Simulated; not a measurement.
# Stack of 1T-HfS2 under 1T-HgI2, shifted by two thirds of the diagonal in a perpendicular field

Aim: how the stack of 1T-HfS2 under 1T-HgI2, shifted by two thirds of the diagonal screens a field along its normal, and what the field does to its bands. A positive field points along +c.

Main program and level: unnamed code; plane-wave DFT, PBE-D3(BJ), built-in PAW.

**1. The starting structure**

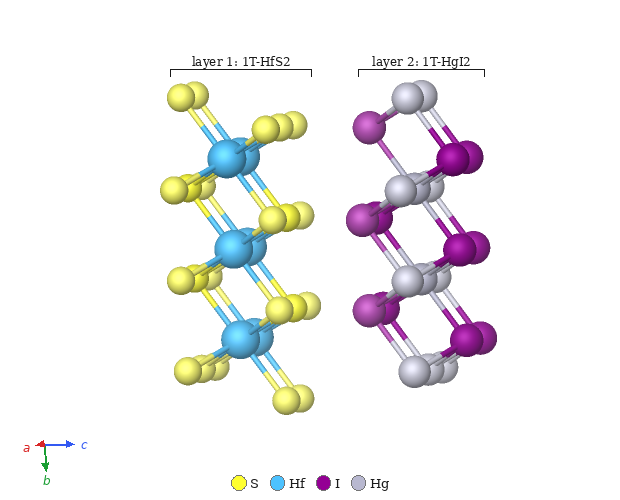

Start, viewed from the side, with the c axis across the page; sulfur yellow, hafnium blue, iodine purple, mercury light grey. 1×2×1 cells are drawn. Some periodic images of atoms are drawn too.

The cell holds 6 atoms: 2 S, 1 Hf, 2 I and 1 Hg. Cell: a = 3.674 Å, b = 3.674 Å, c = 50.033 Å, α = 90.0°, β = 90.0°, γ = 120.0°. Regions: layer 1: 1T-HfS2, 3 atoms (2 S and 1 Hf); layer 2: 1T-HgI2, 3 atoms (2 I and 1 Hg). Vacuum lies along c.

**2. Relaxing the slab**

The starting cell is a guess, so the in-plane lattice and the atoms are relaxed first, with the slab cut off from its images along the normal.

input.yaml

```yaml
crystal:
  lattice:
    - [3.673982, 0.0, 0.0]
    - [-1.836991, 3.181761745, 0.0]
    - [0.0, 0.0, 50.033213902]
  atoms:
    - { symbol: S, position: [0.6666666667, 0.3333333333, 0.404731146] }
    - { symbol: Hf, position: [0.0, 0.0, 0.4368314144] }
    - { symbol: S, position: [0.3333333333, 0.6666666667, 0.4689316828] }
    - { symbol: I, position: [0.3333333333, 0.6666666667, 0.5318898611] }
    - { symbol: Hg, position: [0.6666666667, 0.3333333333, 0.5635793575] }
    - { symbol: I, position: [0.0, 0.0, 0.595268854] }
  periodic: [true, true, false]
kpoints:
  mp_grid: { grid: [12, 12, 1] }
hamiltonian:
  xc: pbe
  dispersion: d3bj
scf:
  occupations: { method: fermi_dirac, width: 0.05 }
  convergence: { dr2_threshold: 1.0e-09 }
relax:
  f_tol: 0.004
  max_steps: 90
  cell: {}
output:
  write_potential: true
  write_density: true
  volumetric_format: npy
```

Launch:

```bash
> dft run input.yaml --threads 4 --pin off --max-ram 6144MiB --backend cpu --events-out ev --progress --plain --runs-dir out
```

Numbers of over 12 decimals in the logs are rounded to 6 here.

What it wrote:

```text
Warning: relax.cell: scf.convergence.dr2_threshold = 1e-9 eV is looser than the 1.57254773934e-10 eV advised for a relaxation that steers and ends on the stress (1e-10 eV for each atom of the cell: 6, times the square of relax.cell.stress_2d_tol = 0.05 N/m over 19.5 Å (the atoms' height at the walk's start and 5 Å past either face), 2.560e-2 GPa, over a crystal's default 0.05). What an SCF threshold leaves in a stress goes as its square root, and in the free energy as the threshold itself, and one threshold admits the most on a small cell: [figures from the program's tests cut] Set scf.convergence.dr2_threshold to 1.57254773934e-10 eV or tighter. [rest of the remark cut]
Engine: dft, aarch64-unknown-linux-gnu
Pseudopotentials: kind: paw
Pseudopotential: S, paw, valence charge 6, recommended cutoff 420 eV (normal), S.paw
Pseudopotential: Hf, paw, valence charge 26, recommended cutoff 420 eV (normal), Hf.paw
Pseudopotential: I, paw, valence charge 17, recommended cutoff 420 eV (normal), I.paw
Pseudopotential: Hg, paw, valence charge 20, recommended cutoff 420 eV (normal), Hg.paw
Functional definition: PBE
  parameter kappa = 0.804
  parameter beta = 0.066725
  exchange = pbe_x(kappa = kappa, mu = beta*pi^2/3)
  correlation = pbe_c(beta = beta)
Crystal: 6 atoms, lattice volume = 584.875 Å³
Basis set: ecut = 420 eV, 11435 PW (Γ), exchange–correlation on 50×50×720 points (8 copies of the dense FFT grid, shifted against one another)
Bands: 56, of which v1, the nominal top of the filled ones, is band 46 counted from 1 (45 counted from 0)
Symmetry: 6 space group operations
Space group: P3m1 (ITA 156), of the structure as read, at distance tolerance 8.4e-5 Å
k-points: 19 of 144 (time reversal used)
Non-local potential: S, projectors of the file, l = 0: 2, l = 1: 2, l = 2: 2
Non-local potential: Hf, projectors of the file, l = 0: 3, l = 1: 2, l = 2: 2, l = 3: 3
Non-local potential: I, projectors of the file, l = 0: 2, l = 1: 2, l = 2: 2, l = 3: 2
Non-local potential: Hg, projectors of the file, l = 0: 3, l = 1: 2, l = 2: 2, l = 3: 1
PAW form: soft (Blöchl's): semilocal exchange-correlation on the pseudo side does not see the compensation charge
PAW one-centre angular grid: S, 110 points (default); XC on 64 Gauss nodes
PAW one-centre angular grid: Hf, 590 points (default); XC on 64 Gauss nodes
PAW one-centre angular grid: I, 590 points (default); XC on 64 Gauss nodes
PAW one-centre angular grid: Hg, 590 points (default); XC on 64 Gauss nodes
Initial density: superposition of atomic densities (neutral atoms: chi_scale 0, normalization atom), corrected by the library's trained network
Initial wavefunctions: pseudopotential atomic-orbital guess
Functional: x = pbe(κ = 0.804, μ = 0.219515), c = pbe(β = 0.066725)
SCF iter   1: F=—  HF=-46368.491360 eV  |F-HF|=—  |Δ(HF+E_count)|=         —  Δρ=1.15e-3  dr2=2.29e-1  ethr=1.77e-3  ⟨swp⟩=19.7  Hψ=8008  notcnv=0  defer=21
preconditioner: auto → Resta (q_TF=auto, 2.005 Å⁻¹)  ε∞=1.9  [insulator: Δε(μ)=0.636 eV  Ē_g=11.839 eV  σ=0.050 eV  W_gap=1.00  n_scr=60 (ndim 8)  ℏωp=11.5 eV  f_vac=0.737  D(μ)=0.00/eV (n_scr^D=0)  ε∞_Penn≈1.9  vacuum switching on, ρ_ref=1.0e-2 e/Å³]
SCF iter   2: F=—  HF=-46368.649835 eV  |F-HF|=—  |Δ(HF+E_count)|=   1.58e-1  Δρ=4.90e-3  dr2=7.67e0  ethr=2.49e-4  ⟨swp⟩=5.6  Hψ=2428  notcnv=0  defer=71  recentre
preconditioner: auto → LDOS  [metal: Δε(μ)=0.012 eV  Ē_g=11.726 eV  σ=0.050 eV  W_gap=0.06  n_scr=60 (ndim 8)  ℏωp=11.5 eV  f_vac=0.737  D(μ)=3.00/eV (n_scr^D=14)  β→1.0]
SCF iter   3: F=—  HF=-46368.486217 eV  |F-HF|=—  |Δ(HF+E_count)|=   1.64e-1  Δρ=8.71e-4  dr2=1.56e-1  ethr=2.49e-4  ⟨swp⟩=4.7  Hψ=1797  notcnv=0  defer=58
SCF iter   4: F=—  HF=-46368.476370 eV  |F-HF|=—  |Δ(HF+E_count)|=   9.85e-3  Δρ=7.42e-4  dr2=1.00e-1  ethr=1.70e-4  ⟨swp⟩=2.2  Hψ=1406  notcnv=0  defer=55
SCF iter   5: F=—  HF=-46368.468357 eV  |F-HF|=—  |Δ(HF+E_count)|=   8.01e-3  Δρ=4.52e-4  dr2=1.29e-2  ethr=1.09e-4  ⟨swp⟩=3.2  Hψ=1346  notcnv=0  defer=55
SCF iter   6: F=—  HF=-46368.470773 eV  |F-HF|=—  |Δ(HF+E_count)|=   2.42e-3  Δρ=4.92e-4  dr2=7.17e-2  ethr=1.40e-5  ⟨swp⟩=3.5  Hψ=1886  notcnv=0  defer=62  recentre
SCF iter   7: F=—  HF=-46368.467722 eV  |F-HF|=—  |Δ(HF+E_count)|=   3.05e-3  Δρ=1.31e-4  dr2=2.06e-4  ethr=1.40e-5  ⟨swp⟩=2.4  Hψ=1248  notcnv=0  defer=62
SCF iter   8: F=—  HF=-46368.467960 eV  |F-HF|=—  |Δ(HF+E_count)|=   2.38e-4  Δρ=1.05e-4  dr2=3.73e-3  ethr=2.23e-7  ⟨swp⟩=3.5  Hψ=2300  notcnv=0  defer=62
SCF iter   9: F=—  HF=-46368.467737 eV  |F-HF|=—  |Δ(HF+E_count)|=   2.23e-4  Δρ=2.17e-5  dr2=5.90e-6  ethr=2.23e-7  ⟨swp⟩=2.8  Hψ=1554  notcnv=0  defer=62
SCF iter  10: F=—  HF=-46368.467815 eV  |F-HF|=—  |Δ(HF+E_count)|=   7.79e-5  Δρ=1.23e-5  dr2=9.46e-6  ethr=6.41e-9  ⟨swp⟩=3.3  Hψ=2158  notcnv=0  defer=59
SCF iter  11: F=—  HF=-46368.467816 eV  |F-HF|=—  |Δ(HF+E_count)|=   1.55e-6  Δρ=1.17e-5  dr2=3.87e-5  ethr=6.41e-9  ⟨swp⟩=2.5  Hψ=1326  notcnv=0  defer=59  recentre
SCF iter  12: F=—  HF=-46368.467815 eV  |F-HF|=—  |Δ(HF+E_count)|=   1.88e-6  Δρ=1.55e-6  dr2=9.02e-8  ethr=6.41e-9  ⟨swp⟩=2.5  Hψ=1215  notcnv=0  defer=59
SCF iter  13: F=—  HF=-46368.467815 eV  |F-HF|=—  |Δ(HF+E_count)|=   3.42e-8  Δρ=1.57e-6  dr2=5.19e-8  ethr=9.81e-11  ⟨swp⟩=3.3  Hψ=2271  notcnv=0  defer=59
SCF iter  14: F=—  HF=-46368.467815 eV  |F-HF|=—  |Δ(HF+E_count)|=   6.04e-9  Δρ=5.23e-7  dr2=1.07e-8  ethr=5.65e-11  ⟨swp⟩=2.9  Hψ=1925  notcnv=0  defer=59
SCF iter  15: F=—  HF=-46368.467815 eV  |F-HF|=—  |Δ(HF+E_count)|=   2.58e-9  Δρ=3.40e-7  dr2=2.88e-9  ethr=1.16e-11  ⟨swp⟩=3.0  Hψ=1607  notcnv=0  defer=59
SCF iter  16: F=-46368.467815 eV  HF=-46368.467815 eV  |F-HF|=6.11e-10  |Δ(HF+E_count)|=  8.80e-10  Δρ=8.43e-8  dr2=3.55e-11  ethr=1.09e-12  ⟨swp⟩=12.2  Hψ=7895  notcnv=0
SCF 1 converged in 16 iterations: F = -46368.467815 eV  dr2 = 3.55e-11
  greatest PAW one-centre occupation: 1.000 electrons in one spin orbital (limit 2), on the Hg atom at site 4 (counted from 0), in its partial waves of l = 0
relax step   1: F+E_penalty+E_count = -46368.46781456 eV  Δ(F+E_penalty+E_count) = +0.000e0 eV  max|allowed force component| = 4.883e0 eV/Å  Δτ_max = 0.0000 Å  P = +18.163 N/m  Ω = 584.875 Å³  fix = [c, alpha, beta]  reactions: c +0.000 N/m  (16 SCF iters, accepted)
Crystal: 6 atoms, lattice volume = 594.056 Å³
Basis set: ecut = 420 eV, 11663 PW (Γ), exchange–correlation on 50×50×720 points (8 copies of the dense FFT grid, shifted against one another)
Initial density: handed on by an earlier stage of this run
Initial wavefunctions: those handed on with the density
[...]
relax step   8: F+E_penalty+E_count = -46371.08239076 eV  Δ(F+E_penalty+E_count) = -5.923e-6 eV  max|allowed force component| = 6.818e-4 eV/Å  Δτ_max = 0.0019 Å  P = +0.002 N/m  Ω = 645.211 Å³  energy of the carried Pulay correction = -2.719e-3 eV  fix = [c, alpha, beta]  reactions: c +0.000 N/m  (9 SCF iters, accepted)
Basis set: ecut = 420 eV, 12683 PW (Γ), exchange–correlation on 54×54×720 points (8 copies of the dense FFT grid, shifted against one another)
Initial wavefunctions: pseudopotential atomic-orbital guess (no wavefunctions were taken with the density)
iter 1 solved again at ethr=3.84e-7 eV; its pass at ethr=3.10e-3 eV (dr2=3.53e-4 eV) is discarded
SCF iter   1: F=—  HF=-46371.049980 eV  |F-HF|=—  |Δ(HF+E_count)|=         —  Δρ=4.72e-4  dr2=4.39e-5  ethr=3.84e-7  ⟨swp⟩=6.2  Hψ=11793  notcnv=0
preconditioner: auto → LDOS  [insulator: Δε(μ)=0.342 eV  Ē_g=11.173 eV  σ=0.050 eV  W_gap=0.93  n_scr=84 (ndim 8)  ℏωp=10.9 eV  f_vac=0.726  D(μ)=0.09/eV (n_scr^D=2)  ε∞_Penn≈2.0  β→1.0]
SCF iter   2: F=—  HF=-46371.084885 eV  |F-HF|=—  |Δ(HF+E_count)|=   3.49e-2  Δρ=3.41e-5  dr2=4.47e-5  ethr=4.77e-8  ⟨swp⟩=4.0  Hψ=3152  notcnv=0  defer=14
SCF iter   3: F=—  HF=-46371.084865 eV  |F-HF|=—  |Δ(HF+E_count)|=   1.94e-5  Δρ=2.75e-5  dr2=2.34e-5  ethr=4.77e-8  ⟨swp⟩=3.0  Hψ=2343  notcnv=0  defer=14
SCF iter   4: F=—  HF=-46371.084844 eV  |F-HF|=—  |Δ(HF+E_count)|=   2.14e-5  Δρ=8.45e-6  dr2=7.18e-7  ethr=2.54e-8  ⟨swp⟩=2.9  Hψ=1907  notcnv=0  defer=14
SCF iter   5: F=—  HF=-46371.084917 eV  |F-HF|=—  |Δ(HF+E_count)|=   7.29e-5  Δρ=4.84e-6  dr2=7.64e-7  ethr=7.80e-10  ⟨swp⟩=3.4  Hψ=2497  notcnv=0  defer=14
SCF iter   6: F=—  HF=-46371.084919 eV  |F-HF|=—  |Δ(HF+E_count)|=   2.25e-6  Δρ=1.52e-6  dr2=4.24e-8  ethr=7.80e-10  ⟨swp⟩=2.6  Hψ=1469  notcnv=0  defer=14
SCF iter   7: F=—  HF=-46371.084919 eV  |F-HF|=—  |Δ(HF+E_count)|=   2.87e-7  Δρ=3.82e-7  dr2=2.50e-9  ethr=4.61e-11  ⟨swp⟩=2.9  Hψ=2135  notcnv=0  defer=14
iter 8 met the thresholds in force, and the SCF goes on: an eigenvalue changes by 3.15 meV, over its tolerance of 1.09 meV (output.eigenvalues, Limitations)
SCF iter   8: F=-46371.084919 eV  HF=-46371.084919 eV  |F-HF|=7.17e-8  |Δ(HF+E_count)|=   5.12e-8  Δρ=1.55e-7  dr2=3.08e-10  ethr=1.09e-12  ⟨swp⟩=24.4  Hψ=9317  notcnv=0
iter 9 met the thresholds in force, and the SCF goes on: an eigenvalue changes by 1.45 meV, over its tolerance of 1.10 meV (output.eigenvalues, Limitations)
SCF iter   9: F=-46371.084919 eV  HF=-46371.084919 eV  |F-HF|=8.74e-9  |Δ(HF+E_count)|=   6.41e-8  Δρ=5.82e-8  dr2=1.80e-10  ethr=1.00e-12  ⟨swp⟩=10.2  Hψ=6605  notcnv=0
Mixer restart at iter 9: flushing history
SCF iter  10: F=-46371.084919 eV  HF=-46371.084919 eV  |F-HF|=1.22e-8  |Δ(HF+E_count)|=   9.10e-9  Δρ=2.65e-7  dr2=1.24e-8  ethr=1.00e-12  ⟨swp⟩=2.5  Hψ=1382  notcnv=0  κ⁻¹=1.0e0(r=1)
SCF iter  11: F=-46371.084919 eV  HF=-46371.084919 eV  |F-HF|=1.96e-10  |Δ(HF+E_count)|=   1.27e-9  Δρ=5.44e-8  dr2=1.31e-10  ethr=1.00e-12  ⟨swp⟩=10.1  Hψ=6950  notcnv=0
SCF 9 converged in 11 iterations: F = -46371.084919 eV  dr2 = 1.31e-10
relax step   9: F+E_penalty+E_count = -46371.08491942 eV  Δ(F+E_penalty+E_count) = -2.529e-3 eV  max|allowed force component| = 7.257e-4 eV/Å  Δτ_max = 0.0000 Å  P = +0.001 N/m  Ω = 645.211 Å³  fix = [c, alpha, beta]  reactions: c +0.000 N/m  stress off target by 1.31e-3 N/m on what of the cell is left free  SCF on the basis re-selected at this cell (its energy is not comparable with the rows above)  (11 SCF iters)
basis re-selected at this cell: Δ(F+E_penalty+E_count) = -2.529e-3 eV, ΔP = -0.000 N/m vs the last step (what re-selecting the basis moved, of the pressure what is left beyond the Pulay correction that the steps carried, after the strain that the cell walked since its last selection, with what the two solves' SCF thresholds leave and, on support functions, any second-order correction that the steps lacked; it is no measure of the basis error at this ecutwfc). The dense FFT grid was sized anew with the basis: this SCF ran on 27×27×360 points, the steps before it on 25×25×360, so part of this shift can come from that change (see relax.cell in the input reference). [rest of the remark cut]
WARN: The output density's exchange-correlation potential varies sharply where the density is thin. Do not read a vacuum level from v_tot or v_xc, or from such a field of the output density. On a cell that repeats whose density bears no net charge and no dipole along the vacuum's axis use v_es (v_loc + v_h of the components); under efield.dipole_correction with no amplitude use v_es + v_field, which holds any externa [...]
SCF converged after 11 iterations
an eigenvalue changed by more than its tolerance at an iteration that met the thresholds in force, so the SCF went on 2 times, its first undamped step at iteration 9: the last check found none over its tolerance
Free energy (F): -46371.084919 eV
Harris-Foulkes:  -46371.084919 eV  (|F-HF|=1.96e-10)
Internal energy: -46371.083703 eV  (E = F + TS)
E sigma→0 (E₀):  -46371.084311 eV
Entropy (-TS):   -0.001216 eV (-0.203 meV/atom)
Fermi energy:    -4.986447 eV
--- Per-component energies (eV) ---
  E_band       = -2727.198379
  E_kinetic    = 1612.498877
  E_local      = -506637.718163  (includes V_loc(G=0)·N_el)
  E_nonlocal   = -1296.098889
  E_hartree    = 252202.999913
  E_xc         = -968.955201
  E_vxc        = -958.007883  (∫ρ·V_xc dr)
  E_paw        = -27701.953613  (= ΣΔE_a)
  E_vpaw       = 146.130230  (= ΣTr[D̂ρ^β])
  E_aug_tail   = 0.000942  (compensation charges beyond the density's cutoff)
  E_ewald      = 236419.844440
  E_disp       = -1.702010  (pairwise vdW)
  E_smearing   = -0.001216  (= −TS)
  E_closure    = 0.000000  (closes the sum)
  Σ components = -46371.084919   (vs F -46371.084919, Δ=0.00e0)
--- Forces (eV/Å), atoms counted from 1 ---
  atom   1  S     -0.00000000    -0.00000000     0.00000341
  atom   2  Hf     0.00000000     0.00000000    -0.00030838
  atom   3  S      0.00000000     0.00000000     0.00000061
  atom   4  I      0.00000000     0.00000000     0.00072604
  atom   5  Hg     0.00000000     0.00000000    -0.00037045
  atom   6  I      0.00000000    -0.00000000    -0.00004915
  max |Σ_I F_I| component: 2.09e-6 eV/Å
--- 2D stress c σ (N/m, compression-positive) ---
        0.001310       0.000000       0.000000
        0.000000       0.001310      -0.000000
        0.000000      -0.000000       0.000000
  P = ½ c Tr σ = 0.0013 N/m
--- Band table (eV; the first three rows and the last of 19) ---
  k-point 0: bands = [... 42 lower, -5.6435, -5.6435, -5.1393, -5.1393, -4.5371, -4.5371, -3.6977, -3.4858, ... 6 higher]
  k-point 1: bands = [... 42 lower, -6.0598, -5.7239, -5.5346, -5.2057, -4.4766, -4.3304, -3.5299, -3.2675, ... 6 higher]
  k-point 2: bands = [... 42 lower, -6.5863, -6.3237, -5.9491, -5.3578, -4.5048, -3.8864, -3.2692, -2.9902, ... 6 higher]
  k-point 18: bands = [... 42 lower, -7.9580, -7.9274, -6.6938, -6.5918, -4.2725, -4.1390, -3.0235, -3.0235, ... 6 higher]
  the weakly bound empty levels are not read free of the cell's end (no_gap_told)
--- Relaxed structure (8 steps of the walk, 8 accepted, 1 SCFs on fresh bases) ---
  F+E_penalty+E_count = -46371.08491942 eV   max|allowed force component| = 7.257e-4 eV/Å   (the final SCF, on the basis selected at the relaxed cell)
  cell:  # Å, volume = 645.2114 Å³
    - [3.858838, 0, 0]
    - [-1.929419, 3.341851, 0]
    - [0, 0, 50.033213902]
  atoms:
    - { symbol: S, position: [0.666667, 0.333333, 0.404036] }
    - { symbol: Hf, position: [-1.7607585945904296e-18, -3.521517189180857e-18, 0.430780] }
    - { symbol: S, position: [0.333333, 0.666667, 0.457521] }
    - { symbol: I, position: [0.333333, 0.666667, 0.530323] }
    - { symbol: Hg, position: [0.666667, 0.333333, 0.569638] }
    - { symbol: I, position: [3.9760284645149374e-18, 7.952056929029878e-18, 0.608934] }
```

The job ended after 3 min (4 threads of Arm Neoverse V2, shared host; peak memory 1.4 GiB).

The steps of the relaxation:

```tsv
step	energy less that of the first step (eV)	largest force component (eV/Å)	volume (Å³)
1	0.0000	4.8828	584.88
2	-1.6376	2.1954	594.06
3	-2.3431	0.9746	612.09
4	-2.5774	0.2733	632.43
5	-2.6126	0.2028	643.30
6	-2.6145	0.0248	644.95
7	-2.6146	0.0119	645.00
8	-2.6146	0.0007	645.21
9*	-2.6171	0.0007	645.21
```

Relaxation steps marked * repeat the geometry before them on a plane-wave basis chosen anew for their cell, so energy and pressure can jump there.

The run keeps the 6 symmetry operations that it works with, so distortions that break them were not tested.

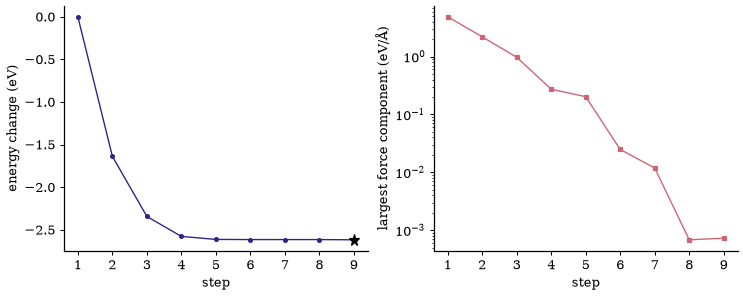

Energy and largest force along the relaxation. Stars mark steps on a basis chosen anew.

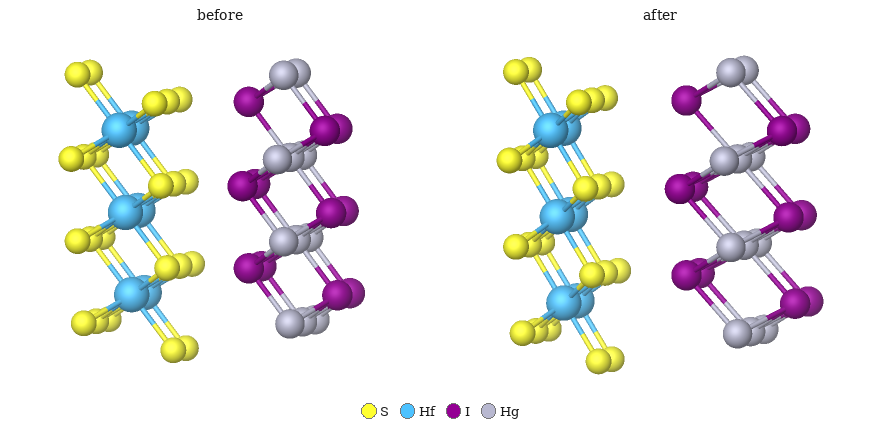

Before and after, at one scale.

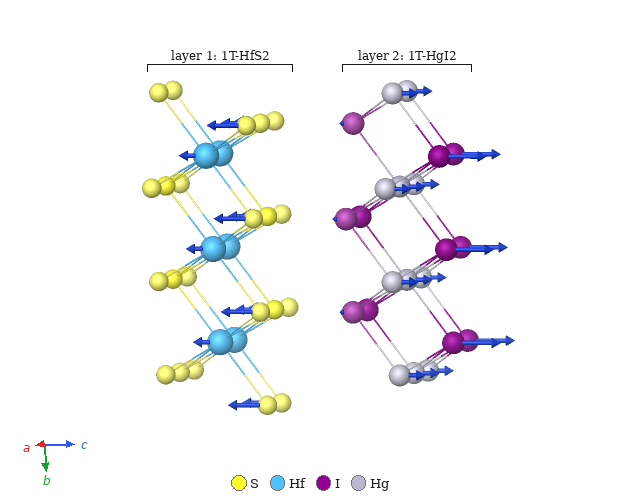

Displacements in the relaxation, exaggerated, measured against the changing cell; the longest in the cell stands for 0.68 Å. 1×2×1 cells are drawn. Some periodic images of atoms are drawn too.

```tsv
cell as run	before	after	change
a (Å)	3.674	3.859	+5.0 %
b (Å)	3.674	3.859	+5.0 %
```

The atoms that moved most (Å, along periodic axes as changes of fractional coordinates times the final cell, across vacuum about the mean position):

```tsv
atom	dx	dy	dz	length
I6	0.000	0.000	0.684	0.684
S3	0.000	0.000	-0.571	0.571
Hg5	0.000	0.000	0.303	0.303
Hf2	0.000	0.000	-0.303	0.303
I4	0.000	0.000	-0.078	0.078
S1	0.000	0.000	-0.035	0.035
```

The relaxed structure:

```cif
data_structure
_symmetry_space_group_name_H-M 'P 1'
_symmetry_Int_Tables_number 1
_cell_length_a 3.8588
_cell_length_b 3.8588
_cell_length_c 50.0332
_cell_angle_alpha 90.000
_cell_angle_beta 90.000
_cell_angle_gamma 120.000
_cell_volume 645.21
loop_
_atom_site_label
_atom_site_type_symbol
_atom_site_fract_x
_atom_site_fract_y
_atom_site_fract_z
_atom_site_occupancy
S1 S 0.66667 0.33333 0.40404 1
Hf2 Hf 0.00000 0.00000 0.43078 1
S3 S 0.33333 0.66667 0.45752 1
I4 I 0.33333 0.66667 0.53032 1
Hg5 Hg 0.66667 0.33333 0.56964 1
I6 I 0.00000 0.00000 0.60893 1
```

This step gave:

```
energy at zero smearing : -46371.0843 eV
```

The lattice constant a goes from 3.674 to 3.859 Å.

[end of part 1 of 3]

[Logs are printed without paths, hosts, clocks, repeated set-up lines and the standing remarks that a program may print on its own settings, such as how far it seeks lower states.]

[Hosts, paths, dates, database ids (printed as entryN), source tags and the programs' standing remarks are cut or masked in the printed files.]

[Maps of the electrostatic potential energy from the program leave out the sawtooth potential of an applied field or a dipole correction, so their vacuum need not be flat; planar profiles and work functions include it.]
